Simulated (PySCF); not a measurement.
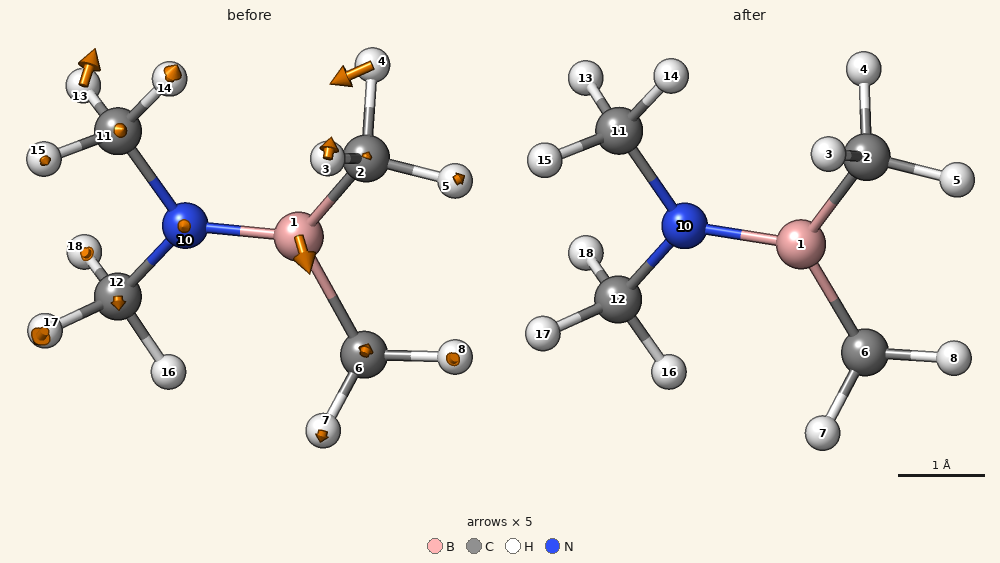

The structure of C4H12BN before (left) and after (right) a relaxation, at one scale. The orange arrows give the displacements, magnified 5 times.

A ball-and-stick model, seen at a tilt.

The start comes from GFN2-xTB. Its atoms were then displaced at random by about 0.03 Å.

The calculation used PBE0-D3(BJ)/def2-SVP geometry optimisation, gas phase in PySCF. 

Q: Summarise the run.

A: The atom that moves furthest after the best rigid fit is an H atom (0.11 Å). By element the largest moves are H 0.11 Å, B 0.10 Å, C 0.04 Å, N 0.03 Å. Some distances before and after: C–H 1.022 → 1.106 Å, B–C 1.674 → 1.591 Å, C–H 1.044 → 1.104 Å, C–H 1.161 → 1.104 Å. Among the angles between lasting bonds that change: H–C–H 101.9° → 107.3°, C–B–N 125.0° → 119.8°, H–C–H 111.9° → 108.0°. Over 7 geometry steps the energy falls by 13.1 kcal/mol.

The PBE0-D3(BJ)/def2-SVP geometry optimisation behind this (18 atoms in its input) took 63 s on one thread of Arm Neoverse V1, with a peak memory of 0.56 GiB. The host was shared, so the time is rough.
